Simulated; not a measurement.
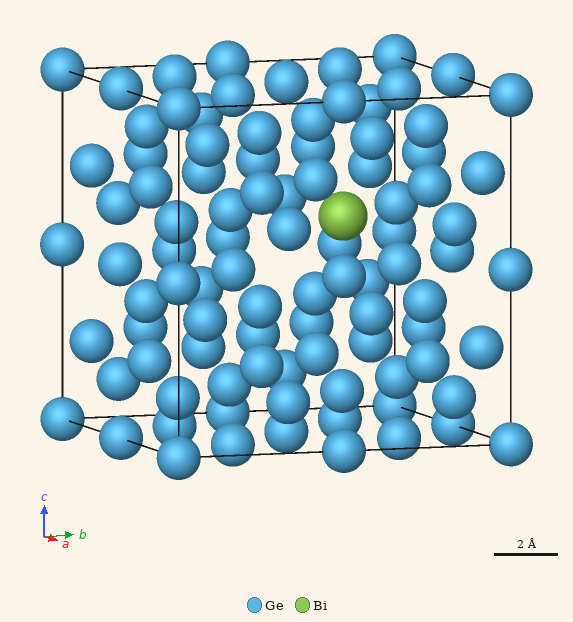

The starting structure (spheres-only view of the cell of the calculation, seen slightly off an axis). An atom can appear more than once, as a periodic image.

## Run report: Ge62Bi (charge +1), geometry relaxation (part 1 of 2)

- system: Ge62Bi (defect cell, 63 atoms in the cell, total charge +1)
- method: DFT, PBEsol, PAW, plane waves

### What the program printed
```
Pseudopotentials: kind: paw
Functional definition: PBEsol
  exchange = pbesol_x
  correlation = pbesol_c
Crystal: 63 atoms, lattice volume = 1462.593 Å³
Basis set: ecut = 420 eV, 28425 PW (Γ), exchange–correlation on 160×160×160 points (8 copies of the dense FFT grid, shifted against one another)
Bands: 530, of which v1, the nominal top of the filled ones, is band 441 counted from 1 (440 counted from 0)
Symmetry: 1 space group operations
k-points: 1
Non-local potential: Ge, projectors of the file, l = 0: 2, l = 1: 2, l = 2: 3, l = 3: 1
Non-local potential: Bi, projectors of the file, l = 0: 2, l = 1: 2, l = 2: 2, l = 3: 2
PAW form: soft (Blöchl's): semilocal exchange-correlation on the pseudo side does not see the compensation charge
PAW frozen core: Ge, regenerated for the run's functional, and the local potential with it (the file was generated under x = pbe(κ = 0.804, μ = 0.2195149727645171), c = pbe(β = 0.06672455060314922))
PAW frozen core: Bi, regenerated for the run's functional, and the local potential with it (the file was generated under x = pbe(κ = 0.804, μ = 0.2195149727645171), c = pbe(β = 0.06672455060314922))
PAW one-centre angular grid: Ge, 590 points (default); XC on 64 Gauss nodes
PAW one-centre angular grid: Bi, 590 points (default); XC on 64 Gauss nodes
Initial density: superposition of atomic densities (neutral atoms scaled as one to the charged cell's electrons: chi_scale 0, normalization atom), corrected by the library's trained network
Initial wavefunctions: pseudopotential atomic-orbital guess
Functional: x = pbesol(κ = 0.804, μ = 0.12345679012345678), c = pbesol(β = 0.046)
SCF iter   1: F=—  HF=-275963.294149 eV  |F-HF|=—  |Δ(HF+E_count)|=         —  Δρ=5.71e-3  dr2=1.23e0  ethr=1.77e-3  ⟨swp⟩=6.0  Hψ=1895  notcnv=0  defer=1
preconditioner: auto → Resta (q_TF=auto, 2.508 Å⁻¹)  ε∞=2.7  [insulator: Δε(μ)=0.822 eV  Ē_g=22.397 eV  σ=0.010 eV  W_gap=1.00  n_scr=388 (ndim 8)  ℏωp=28.8 eV  f_vac=0.074  D(μ)=0.00/eV (n_scr^D=0)  ε∞_Penn≈2.7]
SCF iter   2: F=—  HF=-275963.091037 eV  |F-HF|=—  |Δ(HF+E_count)|=   2.03e-1  Δρ=2.59e-3  dr2=3.50e-1  ethr=1.39e-4  ⟨swp⟩=3.0  Hψ=625  notcnv=0  defer=83
SCF iter   3: F=—  HF=-275963.051500 eV  |F-HF|=—  |Δ(HF+E_count)|=   3.95e-2  Δρ=1.72e-3  dr2=8.40e-2  ethr=3.97e-5  ⟨swp⟩=2.0  Hψ=539  notcnv=0  defer=83
SCF iter   4: F=—  HF=-275963.047332 eV  |F-HF|=—  |Δ(HF+E_count)|=   4.17e-3  Δρ=8.69e-4  dr2=1.94e-2  ethr=9.53e-6  ⟨swp⟩=2.0  Hψ=548  notcnv=0  defer=83
SCF iter   5: F=—  HF=-275963.045111 eV  |F-HF|=—  |Δ(HF+E_count)|=   2.22e-3  Δρ=2.67e-4  dr2=1.48e-3  ethr=2.20e-6  ⟨swp⟩=2.0  Hψ=581  notcnv=0  defer=83
SCF iter   6: F=—  HF=-275963.045570 eV  |F-HF|=—  |Δ(HF+E_count)|=   4.58e-4  Δρ=8.51e-5  dr2=4.24e-4  ethr=1.67e-7  ⟨swp⟩=2.0  Hψ=887  notcnv=0  defer=83
SCF iter   7: F=—  HF=-275963.045591 eV  |F-HF|=—  |Δ(HF+E_count)|=   2.16e-5  Δρ=3.76e-5  dr2=3.14e-5  ethr=4.81e-8  ⟨swp⟩=2.0  Hψ=527  notcnv=0  defer=83
SCF iter   8: F=-275963.045606 eV  HF=-275963.045612 eV  |F-HF|=5.59e-6  |Δ(HF+E_count)|=   2.02e-5  Δρ=1.61e-5  dr2=8.11e-6  ethr=2.55e-9  ⟨swp⟩=9.0  Hψ=2537  notcnv=0
SCF 1 converged in 8 iterations: F = -275963.045606 eV  dr2 = 8.11e-6
  greatest PAW one-centre occupation: 0.998 electrons in one spin orbital (limit 2), on the Ge atom at site 53 (counted from 0), in its partial waves of l = 2
relax step   1: F+E_penalty+E_count = -275963.04560593 eV  Δ(F+E_penalty+E_count) = +0.000e0 eV  max|allowed force component| = 2.605e0 eV/Å  Δτ_max = 0.0000 Å  (8 SCF iters, dr2 threshold 2.25e-5 eV, accepted)
Initial density: handed on by an earlier stage of this run
Initial wavefunctions: those handed on with the density
iter 1 solved again at ethr=7.89e-6 eV; its pass at ethr=3.10e-3 eV (dr2=6.95e-2 eV) is discarded
SCF iter   1: F=—  HF=-275964.404547 eV  |F-HF|=—  |Δ(HF+E_count)|=         —  Δρ=2.77e-3  dr2=7.06e-2  ethr=7.89e-6  ⟨swp⟩=3.0  Hψ=1677  notcnv=0  defer=82
preconditioner: auto → Resta (q_TF=auto, 2.508 Å⁻¹)  ε∞=2.7  [insulator: Δε(μ)=0.694 eV  Ē_g=22.294 eV  σ=0.010 eV  W_gap=1.00  n_scr=388 (ndim 8)  ℏωp=28.8 eV  f_vac=0.058  D(μ)=0.00/eV (n_scr^D=0)  ε∞_Penn≈2.7]
SCF iter   2: F=—  HF=-275964.393270 eV  |F-HF|=—  |Δ(HF+E_count)|=   1.13e-2  Δρ=1.39e-3  dr2=1.24e-2  ethr=7.89e-6  ⟨swp⟩=2.0  Hψ=586  notcnv=0  defer=82
SCF iter   3: F=—  HF=-275964.393086 eV  |F-HF|=—  |Δ(HF+E_count)|=   1.84e-4  Δρ=3.53e-4  dr2=3.97e-3  ethr=1.41e-6  ⟨swp⟩=2.0  Hψ=586  notcnv=0  defer=82
SCF iter   4: F=—  HF=-275964.392871 eV  |F-HF|=—  |Δ(HF+E_count)|=   2.15e-4  Δρ=1.47e-4  dr2=1.52e-3  ethr=4.50e-7  ⟨swp⟩=3.0  Hψ=894  notcnv=0  defer=82
SCF iter   5: F=—  HF=-275964.392750 eV  |F-HF|=—  |Δ(HF+E_count)|=   1.22e-4  Δρ=5.40e-5  dr2=7.10e-5  ethr=1.72e-7  ⟨swp⟩=2.0  Hψ=558  notcnv=0  defer=82
SCF iter   6: F=-275964.392743 eV  HF=-275964.392748 eV  |F-HF|=4.93e-6  |Δ(HF+E_count)|=   1.85e-6  Δρ=2.02e-5  dr2=1.34e-5  ethr=8.05e-9  ⟨swp⟩=10.0  Hψ=2453  notcnv=0
SCF 2 converged in 6 iterations: F = -275964.392743 eV  dr2 = 1.34e-5
relax step   2: F+E_penalty+E_count = -275964.39274313 eV  Δ(F+E_penalty+E_count) = -1.347e0 eV  max|allowed force component| = 1.322e0 eV/Å  Δτ_max = 0.1948 Å  (6 SCF iters, dr2 threshold 1.00e-4 eV, accepted)
SCF iter   1: F=—  HF=-275964.862288 eV  |F-HF|=—  |Δ(HF+E_count)|=         —  Δρ=1.83e-3  dr2=3.74e-2  ethr=5.12e-5  ⟨swp⟩=7.0  Hψ=1181  notcnv=0  defer=81
preconditioner: auto → Resta (q_TF=auto, 2.508 Å⁻¹)  ε∞=2.7  [insulator: Δε(μ)=0.673 eV  Ē_g=22.284 eV  σ=0.010 eV  W_gap=1.00  n_scr=388 (ndim 8)  ℏωp=28.8 eV  f_vac=0.057  D(μ)=0.00/eV (n_scr^D=0)  ε∞_Penn≈2.7]
relax step   3: F+E_penalty+E_count = -275964.85645356 eV  Δ(F+E_penalty+E_count) = -4.637e-1 eV  max|allowed force component| = 6.950e-1 eV/Å  Δτ_max = 0.1949 Å  (5 SCF iters, dr2 threshold 1.00e-4 eV, accepted)
preconditioner: auto → Resta (q_TF=auto, 2.508 Å⁻¹)  ε∞=2.7  [insulator: Δε(μ)=0.637 eV  Ē_g=22.274 eV  σ=0.010 eV  W_gap=1.00  n_scr=388 (ndim 8)  ℏωp=28.8 eV  f_vac=0.057  D(μ)=0.00/eV (n_scr^D=0)  ε∞_Penn≈2.7]
relax step   4: F+E_penalty+E_count = -275965.10662766 eV  Δ(F+E_penalty+E_count) = -2.502e-1 eV  max|allowed force component| = 3.811e-1 eV/Å  Δτ_max = 0.1948 Å  (5 SCF iters, dr2 threshold 1.00e-4 eV, accepted)
preconditioner: auto → Resta (q_TF=auto, 2.508 Å⁻¹)  ε∞=2.7  [insulator: Δε(μ)=0.597 eV  Ē_g=22.269 eV  σ=0.010 eV  W_gap=1.00  n_scr=388 (ndim 8)  ℏωp=28.8 eV  f_vac=0.057  D(μ)=0.00/eV (n_scr^D=0)  ε∞_Penn≈2.7]
relax step   5: F+E_penalty+E_count = -275965.24439672 eV  Δ(F+E_penalty+E_count) = -1.378e-1 eV  max|allowed force component| = 2.725e-1 eV/Å  Δτ_max = 0.2000 Å  (6 SCF iters, dr2 threshold 4.01e-5 eV, accepted)
preconditioner: auto → Resta (q_TF=auto, 2.508 Å⁻¹)  ε∞=2.7  [insulator: Δε(μ)=0.591 eV  Ē_g=22.266 eV  σ=0.010 eV  W_gap=1.00  n_scr=388 (ndim 8)  ℏωp=28.8 eV  f_vac=0.057  D(μ)=0.00/eV (n_scr^D=0)  ε∞_Penn≈2.7]
relax step   6: F+E_penalty+E_count = -275965.29869327 eV  Δ(F+E_penalty+E_count) = -5.430e-2 eV  max|allowed force component| = 1.067e-1 eV/Å  Δτ_max = 0.2000 Å  (6 SCF iters, dr2 threshold 2.23e-5 eV, accepted)
SCF iter   1: F=—  HF=-275965.320368 eV  |F-HF|=—  |Δ(HF+E_count)|=         —  Δρ=1.70e-3  dr2=4.36e-2  ethr=4.86e-5  ⟨swp⟩=7.0  Hψ=1141  notcnv=0  defer=82
preconditioner: auto → Resta (q_TF=auto, 2.508 Å⁻¹)  ε∞=2.7  [insulator: Δε(μ)=0.579 eV  Ē_g=22.266 eV  σ=0.010 eV  W_gap=1.00  n_scr=388 (ndim 8)  ℏωp=28.8 eV  f_vac=0.056  D(μ)=0.00/eV (n_scr^D=0)  ε∞_Penn≈2.7]
SCF iter   2: F=—  HF=-275965.313362 eV  |F-HF|=—  |Δ(HF+E_count)|=   7.01e-3  Δρ=8.24e-4  dr2=9.08e-3  ethr=4.94e-6  ⟨swp⟩=2.0  Hψ=748  notcnv=0  defer=82
SCF iter   3: F=—  HF=-275965.314260 eV  |F-HF|=—  |Δ(HF+E_count)|=   8.98e-4  Δρ=4.36e-4  dr2=4.17e-3  ethr=1.03e-6  ⟨swp⟩=2.0  Hψ=586  notcnv=0  defer=82
SCF iter   4: F=—  HF=-275965.315622 eV  |F-HF|=—  |Δ(HF+E_count)|=   1.36e-3  Δρ=1.11e-4  dr2=4.58e-4  ethr=4.73e-7  ⟨swp⟩=2.0  Hψ=536  notcnv=0  defer=82
SCF iter   5: F=—  HF=-275965.314282 eV  |F-HF|=—  |Δ(HF+E_count)|=   1.34e-3  Δρ=3.32e-5  dr2=4.78e-5  ethr=5.19e-8  ⟨swp⟩=2.0  Hψ=577  notcnv=0  defer=82
SCF iter   6: F=—  HF=-275965.314278 eV  |F-HF|=—  |Δ(HF+E_count)|=   4.46e-6  Δρ=1.42e-5  dr2=5.31e-6  ethr=5.42e-9  ⟨swp⟩=2.0  Hψ=848  notcnv=0  defer=82
SCF iter   7: F=—  HF=-275965.314278 eV  |F-HF|=—  |Δ(HF+E_count)|=   7.54e-7  Δρ=6.66e-6  dr2=2.92e-6  ethr=1.98e-10  ⟨swp⟩=12.0  Hψ=2162  notcnv=0
SCF iter   8: F=-275965.314278 eV  HF=-275965.314278 eV  |F-HF|=4.09e-8  |Δ(HF+E_count)|=   3.77e-8  Δρ=2.81e-6  dr2=1.42e-7  ethr=1.98e-10  ⟨swp⟩=3.0  Hψ=1106  notcnv=0
SCF 7 converged in 8 iterations: F = -275965.314278 eV  dr2 = 1.42e-7
  greatest PAW one-centre occupation: 0.998 electrons in one spin orbital (limit 2), on the Ge atom at site 23 (counted from 0), in its partial waves of l = 2
relax step   7: F+E_penalty+E_count = -275965.31427831 eV  Δ(F+E_penalty+E_count) = -1.559e-2 eV  max|allowed force component| = 5.708e-2 eV/Å  Δτ_max = 0.1798 Å  (8 SCF iters, dr2 threshold 1.74e-6 eV, accepted)
SCF iter   1: F=—  HF=-275965.317551 eV  |F-HF|=—  |Δ(HF+E_count)|=         —  Δρ=8.62e-4  dr2=5.24e-3  ethr=8.90e-6  ⟨swp⟩=4.0  Hψ=863  notcnv=0  defer=82
preconditioner: auto → Resta (q_TF=auto, 2.508 Å⁻¹)  ε∞=2.7  [insulator: Δε(μ)=0.584 eV  Ē_g=22.267 eV  σ=0.010 eV  W_gap=1.00  n_scr=388 (ndim 8)  ℏωp=28.8 eV  f_vac=0.056  D(μ)=0.00/eV (n_scr^D=0)  ε∞_Penn≈2.7]
SCF iter   2: F=—  HF=-275965.316160 eV  |F-HF|=—  |Δ(HF+E_count)|=   1.39e-3  Δρ=4.45e-4  dr2=1.28e-3  ethr=5.94e-7  ⟨swp⟩=2.0  Hψ=738  notcnv=0  defer=82
SCF iter   3: F=—  HF=-275965.317656 eV  |F-HF|=—  |Δ(HF+E_count)|=   1.50e-3  Δρ=1.13e-4  dr2=1.05e-3  ethr=1.45e-7  ⟨swp⟩=2.0  Hψ=579  notcnv=0  defer=82
SCF iter   4: F=—  HF=-275965.316089 eV  |F-HF|=—  |Δ(HF+E_count)|=   1.57e-3  Δρ=3.18e-5  dr2=4.72e-5  ethr=1.19e-7  ⟨swp⟩=2.0  Hψ=536  notcnv=0  defer=82
SCF iter   5: F=—  HF=-275965.317799 eV  |F-HF|=—  |Δ(HF+E_count)|=   1.71e-3  Δρ=1.22e-5  dr2=3.03e-6  ethr=5.35e-9  ⟨swp⟩=2.0  Hψ=539  notcnv=0  defer=82
SCF iter   6: F=—  HF=-275965.317799 eV  |F-HF|=—  |Δ(HF+E_count)|=   8.10e-8  Δρ=4.85e-6  dr2=5.62e-7  ethr=3.44e-10  ⟨swp⟩=2.0  Hψ=825  notcnv=0  defer=82
SCF iter   7: F=—  HF=-275965.317799 eV  |F-HF|=—  |Δ(HF+E_count)|=   4.95e-8  Δρ=2.09e-6  dr2=1.89e-7  ethr=6.38e-11  ⟨swp⟩=2.0  Hψ=536  notcnv=0  defer=82
SCF iter   8: F=-275965.317799 eV  HF=-275965.317799 eV  |F-HF|=7.80e-9  |Δ(HF+E_count)|=   1.25e-8  Δρ=8.80e-7  dr2=2.38e-8  ethr=1.13e-11  ⟨swp⟩=10.0  Hψ=2106  notcnv=0
SCF 8 converged in 8 iterations: F = -275965.317799 eV  dr2 = 2.38e-8
  greatest PAW one-centre occupation: 0.998 electrons in one spin orbital (limit 2), on the Ge atom at site 58 (counted from 0), in its partial waves of l = 2
relax step   8: F+E_penalty+E_count = -275965.31779908 eV  Δ(F+E_penalty+E_count) = -3.521e-3 eV  max|allowed force component| = 2.866e-2 eV/Å  Δτ_max = 0.0452 Å  (8 SCF iters, accepted)
```

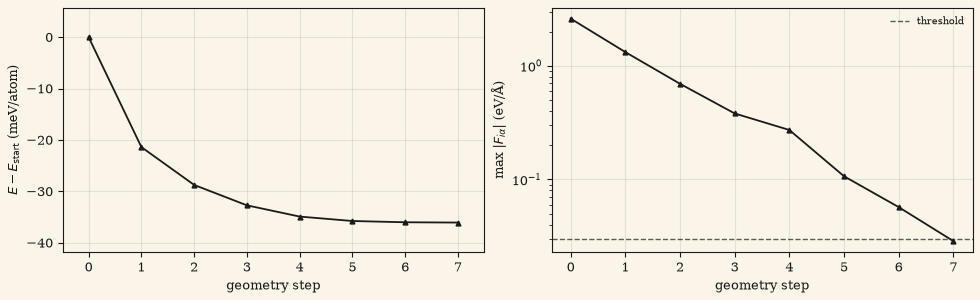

Progress of the relaxation, step by step (the first geometry is step 0 here and step 1 in the log).

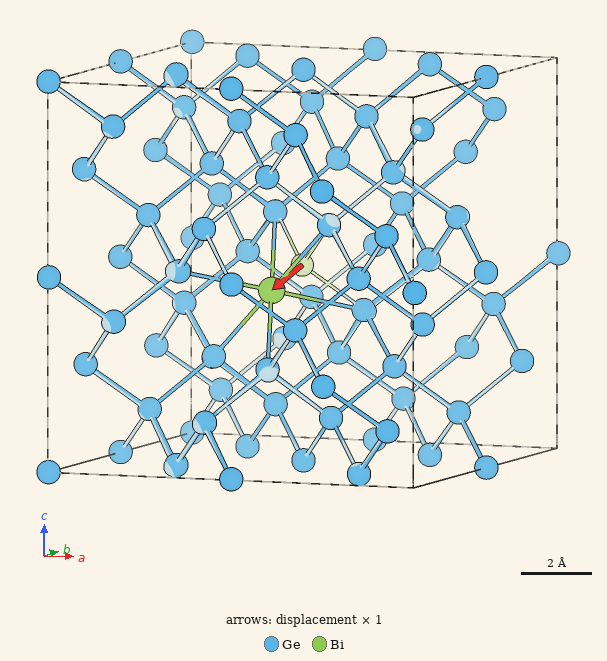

Start (faint) and end (solid) with the displacements as red arrows, at true length (ball-and-stick view of the cell of the calculation (origin shifted), seen slightly off an axis). The energy falls by 36.1 meV per atom in 7 geometry steps. Largest force component: 2.6 eV/Å at the start, 0.029 eV/Å at the end. Bi63 moves most: 1.20 Å. Largest moves by element: Bi 1.20 Å, Ge 0.12 Å. The cell stays as it was. Among the contacts that change: Ge59–Bi63 4.017 → 2.995 Å, Ge24–Bi63 4.016 → 3.001 Å, Ge41–Bi63 3.994 → 2.999 Å, Ge54–Bi63 2.426 → 2.988 Å. New bonds form: Ge24–Bi63 (4.02 → 3.00 Å), Ge41–Bi63 (3.99 → 3.00 Å), Ge59–Bi63 (4.02 → 2.99 Å). Among the angles that change: Ge22–Bi63–Ge54 109.6° → 81.3°, Ge22–Bi63–Ge38 109.1° → 81.2°, Ge46–Ge38–Bi63 109.6° → 132.7°. (Atoms are counted from 1 in the order of the input.)

```
SCF converged after 8 iterations
Free energy (F): -275965.317799 eV
Harris-Foulkes:  -275965.317799 eV  (|F-HF|=7.80e-9)
Internal energy: -275965.317799 eV  (E = F + TS)
E sigma→0 (E₀):  -275965.317799 eV
Fermi energy:    7.994689 eV
--- Per-component energies (eV) ---
  E_band       = -9670.148679
  E_kinetic    = 7191.142573
  E_local      = -155712.984686  (includes V_loc(G=0)·N_el)
  E_nonlocal   = 26592.984084
  E_hartree    = 68040.308659
  E_xc         = -4782.670872
  E_vxc        = -4136.612213  (∫ρ·V_xc dr)
  E_paw        = -133199.967303  (= ΣΔE_a)
  E_vpaw       = -19685.316779  (= ΣTr[D̂ρ^β])
  E_aug_tail   = 0.023424  (compensation charges beyond the density's cutoff)
  E_ewald      = -84151.155476
  E_core_change = 57.001798  (= ΣΔE_core)
  E_smearing   = -0.000000  (= −TS)
  E_closure    = -0.000000  (closes the sum)
  E_deformation_potential = 13.934374  (in the stress; not in F)
  Σ components = -275965.317799   (vs F -275965.317799, Δ=0.00e0)
--- Forces (eV/Å), atoms counted from 1 ---
  atom   1  Ge    -0.00852150    -0.01092639    -0.01418650
  atom   2  Ge     0.00700819    -0.00086825    -0.00986897
  atom   3  Ge     0.00341401    -0.00496991    -0.00528470
  atom   4  Ge    -0.01436734    -0.00812183    -0.01323994
  atom   5  Ge     0.00193870    -0.00581502    -0.00694264
  atom   6  Ge     0.00010147    -0.01251803    -0.00993117
  atom   7  Ge    -0.00104013    -0.00687033    -0.01041430
  atom   8  Ge     0.00167018     0.00647528     0.00739698
  atom   9  Ge     0.01488716     0.00537929    -0.00367071
  atom  10  Ge     0.01627236    -0.00403034    -0.00160636
  atom  11  Ge     0.00626931     0.00097852     0.00111414
  atom  12  Ge    -0.00556773     0.00378966    -0.00426954
  atom  13  Ge     0.00602236     0.01063520     0.00154379
  atom  14  Ge     0.00948613     0.00407837     0.01121904
  atom  15  Ge    -0.00302535    -0.00914297    -0.00322761
  atom  16  Ge     0.00004452    -0.00405777     0.00245467
  atom  17  Ge    -0.01994940    -0.01456572    -0.00595141
  atom  18  Ge    -0.00958516    -0.00152118    -0.02011125
  atom  19  Ge    -0.01125629    -0.00418422     0.00204464
  atom  20  Ge     0.00142549    -0.00819348    -0.00214977
  atom  21  Ge    -0.01145290    -0.00040498    -0.01041029
  atom  22  Ge    -0.00142699     0.00290029    -0.01079261
  atom  23  Ge    -0.00461922     0.00806542     0.00389363
  atom  24  Ge     0.00249430     0.00725808    -0.00795327
  atom  25  Ge     0.00029887     0.00181548     0.00897839
  atom  26  Ge     0.00976319     0.00595336     0.01786345
  atom  27  Ge    -0.01172432    -0.00217402     0.00457076
  atom  28  Ge     0.00305727     0.00749888    -0.00113293
  atom  29  Ge     0.00927044     0.00598111     0.00637276
  atom  30  Ge     0.01535424     0.01072495    -0.00089935
  atom  31  Ge    -0.00014892    -0.00092897    -0.00873877
  atom  32  Ge    -0.02169256    -0.00991385    -0.00876177
  atom  33  Ge    -0.00529199     0.00668038    -0.00740391
  atom  34  Ge    -0.00652521    -0.02296729    -0.00410356
  atom  35  Ge    -0.00349211     0.00084700     0.00138486
  atom  36  Ge    -0.00870778    -0.01266715     0.00236638
  atom  37  Ge     0.00039986     0.00274436    -0.00410907
  atom  38  Ge    -0.00505036    -0.00759462     0.00202592
  atom  39  Ge    -0.00879623     0.00632923     0.01022933
  atom  40  Ge     0.01012636     0.01156973     0.00726271
  atom  41  Ge    -0.00022702    -0.00375406     0.00644740
  atom  42  Ge     0.00976801     0.02258652     0.00965433
  atom  43  Ge    -0.01416762     0.00155047     0.00825688
  atom  44  Ge     0.00803412     0.00814862     0.00758321
  atom  45  Ge     0.00595989    -0.00645574     0.00593322
  atom  46  Ge     0.01553454     0.00051805     0.00589497
  atom  47  Ge     0.00987549    -0.00337416    -0.00666513
  atom  48  Ge    -0.00995976    -0.01009402     0.00746230
  atom  49  Ge    -0.00790188     0.01056313    -0.00265679
  atom  50  Ge    -0.01274187    -0.00092485     0.00093424
  atom  51  Ge     0.01952193    -0.01600035    -0.01392272
  atom  52  Ge    -0.01239880    -0.00030546    -0.00345431
  atom  53  Ge    -0.00457689    -0.00230557     0.00145583
  atom  54  Ge    -0.00046886    -0.00561298    -0.00355747
  atom  55  Ge     0.00402591     0.00019557     0.00749056
  atom  56  Ge     0.00355966     0.02866006     0.00478080
  atom  57  Ge    -0.00066009    -0.00254572     0.02812063
  atom  58  Ge     0.01126202     0.00671998     0.00875259
  atom  59  Ge     0.00134716    -0.00244725    -0.00128989
  atom  60  Ge     0.01234172     0.00568889     0.01396897
```

Time and hardware: the PBEsol relaxation behind this (63 atoms in its input) took 49 s of wall time on one NVIDIA H100 GPU, with 4 threads of AMD EPYC 7R13. Launch command: `dft run in.yaml --threads 4 --pin off --max-ram 61750MiB --runs-dir r --events-out ev --progress --plain --backend cuda --devices 0, --max-vram 37GiB`. The host was shared, so the time is rough. The program was a development build.
